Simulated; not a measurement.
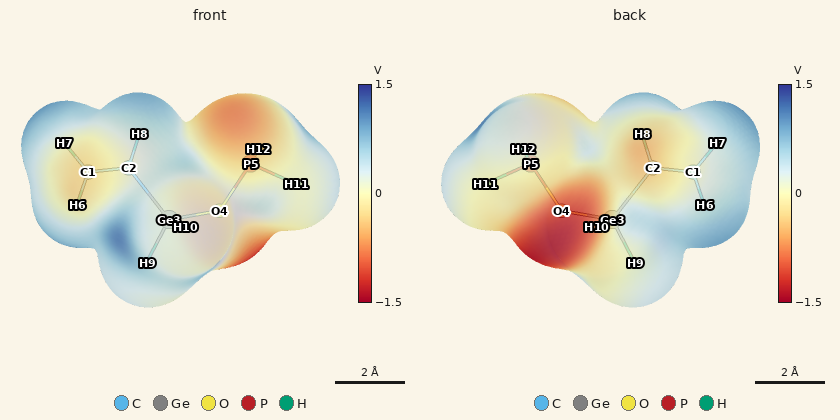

The picture shows: C2H7GeOP. The molecular electrostatic potential painted on the density surface at 0.002 e/bohr³, seen from the front and from behind; red is negative and blue positive.

Method: RKS LDA/def2-SVP.

```
atom    x (Å)    y (Å)    z (Å)
   C  -0.0742   1.6129   1.7597
   C  -0.3365   0.4177   1.2179
  Ge  -0.8671   0.2643  -0.6196
   O   0.4287  -0.5515  -1.5567
   P   0.9246  -2.0596  -1.0542
   H  -0.1484   2.5464   1.1681
   H   0.2291   1.7275   2.8179
   H  -0.2462  -0.5010   1.8296
   H  -0.9566   1.6662  -1.2558
   H  -2.1615  -0.5672  -0.7990
   H   0.9248  -2.7421  -2.3352
   H   2.3604  -1.8688  -1.1388
```

Question: Where is the surface potential most negative and most positive?

Answer: The most negative region (about −1.4 V) lies over O4, the most positive (about +1.1 V) over Ge3 and P5. O4 is a likely acceptor of a hydrogen bond.

Cost: the LDA/def2-SVP relaxation behind this (12 atoms in its input) took 34 s of wall time on 2 threads of Arm Neoverse V1, with a peak memory of 0.17 GiB. The host was shared, and the program was a development build.
